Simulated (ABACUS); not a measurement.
Run report: CsLiCr$_{2}$Te$_{2}$S$_{3}$, band-structure run (part 1 of 3)

CsLiCr$_{2}$Te$_{2}$S$_{3}$ (P3m1, 9 atoms in the cell), computed with Kohn-Sham DFT of a periodic cell, AM05, SSSP 1.3 efficiency PBE (ABACUS 3.10.1).

The structure was built on a prototype by a generator; it need not be a known phase. The run did not end well.

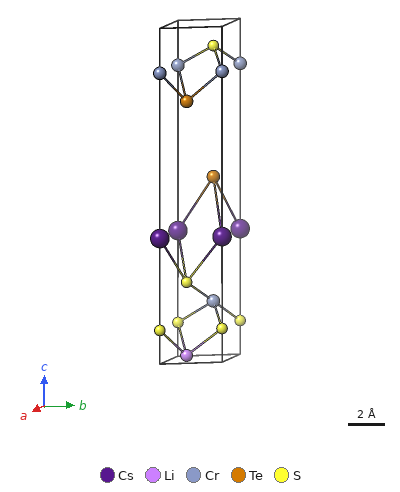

*The structure (ball-and-stick view of the cell of the calculation, seen slightly off an axis). An atom can appear more than once, as a periodic image.*

Input:
```
INPUT_PARAMETERS
suffix              CsLiCr2Te2S3
calculation         scf
basis_type          pw
pseudo_dir          ./
symmetry            1
dft_functional      GGA_X_AM05+GGA_C_AM05
ecutwfc             55
pseudo_rcut         10
nspin               2
nbands              51
ks_solver           dav
smearing_method     fd
smearing_sigma      0.00367493
scf_thr             1e-08
scf_nmax            100
mixing_type         broyden
mixing_beta         0.4
cal_force           1
cal_stress          1
ecutrho             440
out_chg             1
kpar                4
```

File STRU:
```
ATOMIC_SPECIES
Cs 132.9055 Cs_pbe_v1.uspp.F.UPF
Li 6.9400 li_pbe_v1.4.uspp.F.UPF
Cr 51.9961 cr_pbe_v1.5.uspp.F.UPF
Te 127.6000 Te_pbe_v1.uspp.F.UPF
S 32.0600 s_pbe_v1.4.uspp.F.UPF

LATTICE_CONSTANT
1.8897261246

LATTICE_VECTORS
3.6035800000 0.0000000000 0.0000000000
-1.8017900000 3.1207900000 0.0000000000
0.0000000000 0.0000000000 19.0665100000

ATOMIC_POSITIONS
Direct

Cs
0.0
1
0.0000000000 0.0000000000 0.3739900000 1 1 1 mag 0

Li
0.0
1
0.6666700000 0.3333300000 0.0160700000 1 1 1 mag 0

Cr
0.0
2
0.0000000000 0.0000000000 0.8663700000 1 1 1 mag 3
0.3333300000 0.6666700000 0.1683300000 1 1 1 mag 3

Te
0.0
2
0.3333300000 0.6666700000 0.5389100000 1 1 1 mag 0
0.6666700000 0.3333300000 0.7727600000 1 1 1 mag 0

S
0.0
3
0.0000000000 0.0000000000 0.1003000000 1 1 1 mag 0
0.3333300000 0.6666700000 0.9292000000 1 1 1 mag 0
0.6666700000 0.3333300000 0.2340800000 1 1 1 mag 0
```

File KPT:
```
K_POINTS
0
Gamma
6 6 1 0 0 0
```

Hardware: 4 threads of Intel Xeon (Granite Rapids), 64 GiB of memory available, shared host.

Launch command:
```bash
OMP_NUM_THREADS=1 mpirun -np 4 abacus > log
```

Log:
```
ABACUS v3.10.1

               Atomic-orbital Based Ab-initio Computation at UStc

 ------------------------------------------------------------------------------------

 READING GENERAL INFORMATION
                           global_out_dir = OUT.CsLiCr2Te2S3/
                           global_in_card = INPUT
                               pseudo_dir = ./
                              orbital_dir =
                                    DSIZE = 4
                                    GSIZE = 1

 READING UNITCELL INFORMATION
                                    ntype = 5
                  lattice constant (Bohr) = 1.88973
              lattice constant (Angstrom) = 1

 READING ATOM TYPE 1
                               atom label = Cs
                      L=0, number of zeta = 1
                      L=1, number of zeta = 1
                      L=2, number of zeta = 1
             number of atom for this type = 1
               magnetization of element 1 = 0

 READING ATOM TYPE 2
                               atom label = Li
                      L=0, number of zeta = 1
                      L=1, number of zeta = 1
                      L=2, number of zeta = 1
             number of atom for this type = 1
               magnetization of element 2 = 0

 READING ATOM TYPE 3
                               atom label = Cr
                      L=0, number of zeta = 1
                      L=1, number of zeta = 1
                      L=2, number of zeta = 1
             number of atom for this type = 2
               magnetization of element 3 = 3

 READING ATOM TYPE 4
                               atom label = Te
                      L=0, number of zeta = 1
                      L=1, number of zeta = 1
                      L=2, number of zeta = 1
             number of atom for this type = 2
               magnetization of element 4 = 0

 READING ATOM TYPE 5
                               atom label = S
                      L=0, number of zeta = 1
                      L=1, number of zeta = 1
                      L=2, number of zeta = 1
             number of atom for this type = 3
               magnetization of element 5 = 0

                        TOTAL ATOM NUMBER = 9
DIRECT COORDINATES
    atom                   x                   y                   z     mag                  vx                  vy                  vz
taud_Cs1            0.0000000000        0.0000000000        0.3739900000  0.0000        0.0000000000        0.0000000000        0.0000000000
taud_Li1            0.6666700000        0.3333300000        0.0160700000  0.0000        0.0000000000        0.0000000000        0.0000000000
taud_Cr1            0.0000000000        0.0000000000        0.8663700000  3.0000        0.0000000000        0.0000000000        0.0000000000
taud_Cr2            0.3333300000        0.6666700000        0.1683300000  3.0000        0.0000000000        0.0000000000        0.0000000000
taud_Te1            0.3333300000        0.6666700000        0.5389100000  0.0000        0.0000000000        0.0000000000        0.0000000000
taud_Te2            0.6666700000        0.3333300000        0.7727600000  0.0000        0.0000000000        0.0000000000        0.0000000000
taud_S1            0.0000000000        0.0000000000        0.1003000000  0.0000        0.0000000000        0.0000000000        0.0000000000
taud_S2            0.3333300000        0.6666700000        0.9292000000  0.0000        0.0000000000        0.0000000000        0.0000000000
taud_S3            0.6666700000        0.3333300000        0.2340800000  0.0000        0.0000000000        0.0000000000        0.0000000000

                          Volume (Bohr^3) = 1446.99
                             Volume (A^3) = 214.422

 Lattice vectors: (Cartesian coordinate: in unit of a_0)
             +3.60358                  +0                  +0
             -1.80179            +3.12079                  +0
                   +0                  +0            +19.0665
 Reciprocal vectors: (Cartesian coordinate: in unit of 2 pi/a_0)
            +0.277502           +0.160216                  -0
                   -0           +0.320432                  -0
                   +0                  -0           +0.052448
 The esolver type has been set to : ksdft_pw

                PAO radial cut off (Bohr) = 10

 Read in pseudopotential file is Cs_pbe_v1.uspp.F.UPF
                     pseudopotential type = US
          exchange-correlation functional = PBE
                 nonlocal core correction = 1
                        valence electrons = 9
                                     lmax = 2
                           number of zeta = 5
                     number of projectors = 6
                           L of projector = 0
                           L of projector = 0
                           L of projector = 1
                           L of projector = 1
                           L of projector = 2
                           L of projector = 2
 XC functional updated to : GGA_X_AM05+GGA_C_AM05
          exchange-correlation functional = GGA_X_AM05+GGA_C_AM05
                PAO radial cut off (Bohr) = 10

 Read in pseudopotential file is li_pbe_v1.4.uspp.F.UPF
                     pseudopotential type = US
          exchange-correlation functional = PBE
                 nonlocal core correction = 0
                        valence electrons = 3
                                     lmax = 1
                           number of zeta = 3
                     number of projectors = 5
                           L of projector = 0
                           L of projector = 0
                           L of projector = 0
                           L of projector = 1
                           L of projector = 1
 XC functional updated to : GGA_X_AM05+GGA_C_AM05
          exchange-correlation functional = GGA_X_AM05+GGA_C_AM05
                PAO radial cut off (Bohr) = 10

 Read in pseudopotential file is cr_pbe_v1.5.uspp.F.UPF
                     pseudopotential type = US
          exchange-correlation functional = PBE
                 nonlocal core correction = 1
                        valence electrons = 14
                                     lmax = 2
                           number of zeta = 4
                     number of projectors = 6
                           L of projector = 0
                           L of projector = 0
                           L of projector = 1
                           L of projector = 1
                           L of projector = 2
                           L of projector = 2
 XC functional updated to : GGA_X_AM05+GGA_C_AM05
          exchange-correlation functional = GGA_X_AM05+GGA_C_AM05
                PAO radial cut off (Bohr) = 10

 Read in pseudopotential file is Te_pbe_v1.uspp.F.UPF
                     pseudopotential type = US
          exchange-correlation functional = PBE
                 nonlocal core correction = 1
                        valence electrons = 6
                                     lmax = 2
                           number of zeta = 2
                     number of projectors = 5
                           L of projector = 0
                           L of projector = 0
                           L of projector = 1
                           L of projector = 1
                           L of projector = 2
 XC functional updated to : GGA_X_AM05+GGA_C_AM05
          exchange-correlation functional = GGA_X_AM05+GGA_C_AM05
                PAO radial cut off (Bohr) = 10

 Read in pseudopotential file is s_pbe_v1.4.uspp.F.UPF
                     pseudopotential type = US
          exchange-correlation functional = PBE
                 nonlocal core correction = 1
                        valence electrons = 6
                                     lmax = 2
                           number of zeta = 2
                     number of projectors = 6
                           L of projector = 0
                           L of projector = 0
                           L of projector = 1
                           L of projector = 1
                           L of projector = 2
                           L of projector = 2
 XC functional updated to : GGA_X_AM05+GGA_C_AM05
          exchange-correlation functional = GGA_X_AM05+GGA_C_AM05
     initial pseudo atomic orbital number = 58
 The readin total magnetization is 6

 SETUP THE ELECTRONS NUMBER
            electron number of element Cs = 9
      total electron number of element Cs = 9
            electron number of element Li = 3
      total electron number of element Li = 3
            electron number of element Cr = 14
      total electron number of element Cr = 28
            electron number of element Te = 6
      total electron number of element Te = 12
             electron number of element S = 6
       total electron number of element S = 18
            AUTOSET number of electrons:  = 70
                           occupied bands = 35
                                   NBANDS = 51
                                   NLOCAL = 81

%%%%%%%%%%%%%%%%%%%%%%%%%%%%%%%%%%%%%%%%%%%%%%%%%%%%%%%%%%%%%%%%%%%%%%%%%%%%%%%%%%%%%%%%%%%%%%%%%%%%%%%%%%
 Warning: the number of valence electrons in pseudopotential > 1 for Cs: [Xe] 6s1
 Warning: the number of valence electrons in pseudopotential > 1 for Li: [He] 2s1
 Warning: the number of valence electrons in pseudopotential > 6 for Cr: [Ar] 3d5 4s1
 Pseudopotentials with additional electrons can yield (more) accurate outcomes, but may be less efficient.
 If you're confident that your chosen pseudopotential is appropriate, you can safely ignore this warning.
%%%%%%%%%%%%%%%%%%%%%%%%%%%%%%%%%%%%%%%%%%%%%%%%%%%%%%%%%%%%%%%%%%%%%%%%%%%%%%%%%%%%%%%%%%%%%%%%%%%%%%%%%%

 SETUP THE PLANE WAVE BASIS
 energy cutoff for charge/potential (unit:Ry) = 220
            fft grid for charge/potential = [ 36, 36, 180 ]
                        fft grid division = [ 1, 1, 1 ]
        big fft grid for charge/potential = [ 45, 45, 243 ]
                                     nbxx = 492075
                                     nrxx = 233280

 SETUP PLANE WAVES FOR CHARGE/POTENTIAL
                    number of plane waves = 79653
                         number of sticks = 703

 PARALLEL PW FOR CHARGE/POTENTIAL
     PROC   COLUMNS(POT)             PW
        1            703          79653
 --------------- sum -------------------
        1            703          79653
                            number of |g| = 10802
                                  max |g| = 19.893
                                  min |g| = 0

 energy cutoff for dense charge/potential (unit:Ry) = 440
      fft grid for dense charge/potential = [ 45, 45, 243 ]
                                     nrxx = 492075

 SETUP PLANE WAVES FOR dense CHARGE/POTENTIAL
                    number of plane waves = 225397
                         number of sticks = 1405

 PARALLEL PW FOR dense CHARGE/POTENTIAL
     PROC   COLUMNS(POT)             PW
        1           1405         225397
 --------------- sum -------------------
        1           1405         225397
                            number of |g| = 29857
                                  max |g| = 39.7869
                                  min |g| = 0

----------- Double Check Mixing Parameters Begin ------------
mixing_type: broyden
mixing_beta: 0.4
mixing_gg0: 1
mixing_gg0_min: 0.1
mixing_beta_mag: 1.6
mixing_gg0_mag: 0
mixing_ndim: 8
----------- Double Check Mixing Parameters End ------------

 LATTICE VECTORS: (CARTESIAN COORDINATE: IN UNIT OF A0)
             +3.60358                  +0                  +0
             -1.80179            +3.12079                  +0
                   +0                  +0            +19.0665
                       right hand lattice = 1
                                   NORM_A = 3.60358
                                   NORM_B = 3.60358
                                   NORM_C = 19.0665
                           ALPHA (DEGREE) = 90
                           BETA  (DEGREE) = 90
                           GAMMA (DEGREE) = 120

 The lattice vectors have been changed (STRU_SIMPLE.cif)

(for optimal symmetric configuration:)
                             BRAVAIS TYPE = 4
                     BRAVAIS LATTICE NAME = 04. Hexagonal cell
                                    ibrav = 4
                                    IBRAV = 4
                                  BRAVAIS = HEXAGONAL CELL
                       LATTICE CONSTANT A = 3.60358
                                C/A RATIO = 5.29099
Original cell was already a primitive cell.
                        ROTATION MATRICES = 24
              PURE POINT GROUP OPERATIONS = 2
                   SPACE GROUP OPERATIONS = 2
                                       C2 = 0
                                       C3 = 0
                                       C4 = 0
                                       C6 = 0
                                       S1 = 1
                                       S3 = 0
                                       S4 = 0
                                       S6 = 0
                              POINT GROUP = C_1h
                                       C2 = 0
                                       C3 = 0
                                       C4 = 0
                                       C6 = 0
                                       S1 = 1
                                       S3 = 0
                                       S4 = 0
                                       S6 = 0
               POINT GROUP IN SPACE GROUP = C_1h

 SETUP K-POINTS
                                    nspin = 2
                   Input type of k points = Monkhorst-Pack(Gamma)
                                   nkstot = 36
                       right hand lattice = 1
(for reciprocal lattice: )
                             BRAVAIS TYPE = 4
                     BRAVAIS LATTICE NAME = 04. Hexagonal cell
                                    ibrav = 4
                       right hand lattice = 1
(for k-lattice: )
                             BRAVAIS TYPE = 4
                     BRAVAIS LATTICE NAME = 04. Hexagonal cell
                                    ibrav = 4
                       right hand lattice = 1
                        ROTATION MATRICES = 24
                               nkstot_ibz = 13
K-POINTS REDUCTION ACCORDING TO SYMMETRY
     IBZ    DIRECT_X    DIRECT_Y    DIRECT_Z  WEIGHT  ibz2bz
       1  0.00000000  0.00000000  0.00000000  0.0278       0
       2  0.16666667  0.00000000  0.00000000  0.1111       1
       3  0.33333333  0.00000000  0.00000000  0.1111       2
       4  0.50000000  0.00000000  0.00000000  0.0556       3
       5  0.16666667  0.16666667  0.00000000  0.0556       7
       6  0.33333333  0.16666667  0.00000000  0.1111       8
       7  0.50000000  0.16666667  0.00000000  0.1111       9
       8 -0.16666667  0.33333333  0.00000000  0.1111      10
       9 -0.16666667  0.16666667  0.00000000  0.0556      11
      10  0.33333333  0.33333333  0.00000000  0.0556      14
      11  0.50000000  0.33333333  0.00000000  0.1111      15
      12 -0.33333333  0.33333333  0.00000000  0.0556      16
      13  0.50000000  0.50000000  0.00000000  0.0278      21

                               nkstot now = 13
[... K-POINTS DIRECT COORDINATES: 13 rows ...]

           k-point number in this process = 4
       minimum distributed K point number = 3
[... stars of the k points ...]
                             nks(nspin=2) = 8
                          nkstot(nspin=2) = 26

[... K-POINTS CARTESIAN COORDINATES: 8 rows ...]

[... K-POINTS DIRECT COORDINATES: 8 rows ...]

 SETUP PLANE WAVES FOR WAVE FUNCTIONS
     energy cutoff for wavefunc (unit:Ry) = 55
              fft grid for wave functions = [ 36, 36, 180 ]
                    number of plane waves = 12241
                         number of sticks = 199

 PARALLEL PW FOR WAVE FUNCTIONS
     PROC   COLUMNS(POT)             PW
        1            199          12241
 --------------- sum -------------------
        1            199          12241

 SETUP NONLOCAL PSEUDOPOTENTIALS IN PLANE WAVE BASIS
 Cs non-local projectors:
 projector 1 L=0
 projector 2 L=0
 projector 3 L=1
 projector 4 L=1
 projector 5 L=2
 projector 6 L=2
 Li non-local projectors:
 projector 1 L=0
 projector 2 L=0
 projector 3 L=0
 projector 4 L=1
 projector 5 L=1
 Cr non-local projectors:
 projector 1 L=0
 projector 2 L=0
 projector 3 L=1
 projector 4 L=1
 projector 5 L=2
 projector 6 L=2
 Te non-local projectors:
 projector 1 L=0
 projector 2 L=0
 projector 3 L=1
 projector 4 L=1
 projector 5 L=2
 S non-local projectors:
 projector 1 L=0
 projector 2 L=0
 projector 3 L=1
 projector 4 L=1
 projector 5 L=2
 projector 6 L=2
      TOTAL NUMBER OF NONLOCAL PROJECTORS = 143

 Init Non-Local PseudoPotential table :
 Init Non-Local-Pseudopotential done.

                                     npwx = 9982

 Make real space PAO into reciprocal space.
       max mesh points in Pseudopotential = 771
     dq(describe PAO in reciprocal space) = 0.01
                                    max q = 894

 number of pseudo atomic orbitals for Cs is 5
WARNING: norm of atomic wavefunction # 3 of atomic type Cs is 0.929916, renormalized
WARNING: norm of atomic wavefunction # 4 of atomic type Cs is 0.980111, renormalized
WARNING: norm of atomic wavefunction # 5 of atomic type Cs is 0.873331, renormalized

 number of pseudo atomic orbitals for Li is 3
WARNING: norm of atomic wavefunction # 2 of atomic type Li is 0.999325, renormalized
WARNING: norm of atomic wavefunction # 3 of atomic type Li is 0.995522, renormalized

 number of pseudo atomic orbitals for Cr is 4
WARNING: norm of atomic wavefunction # 3 of atomic type Cr is 0.999995, renormalized

 number of pseudo atomic orbitals for Te is 2
WARNING: norm of atomic wavefunction # 2 of atomic type Te is 0.999973, renormalized

 number of pseudo atomic orbitals for S is 2
WARNING: norm of atomic wavefunction # 2 of atomic type S is 0.999995, renormalized

 -------------------------------------------
 SELF-CONSISTENT
 -------------------------------------------
                                 init_chg = atomic

 PW ALGORITHM --------------- ION=   1  ELEC=   1--------------------------------
```

The AM05 band structure behind this (9 atoms in its input) was stopped at its time limit on 4 MPI ranks of Intel Xeon 6975P-C (Granite Rapids).
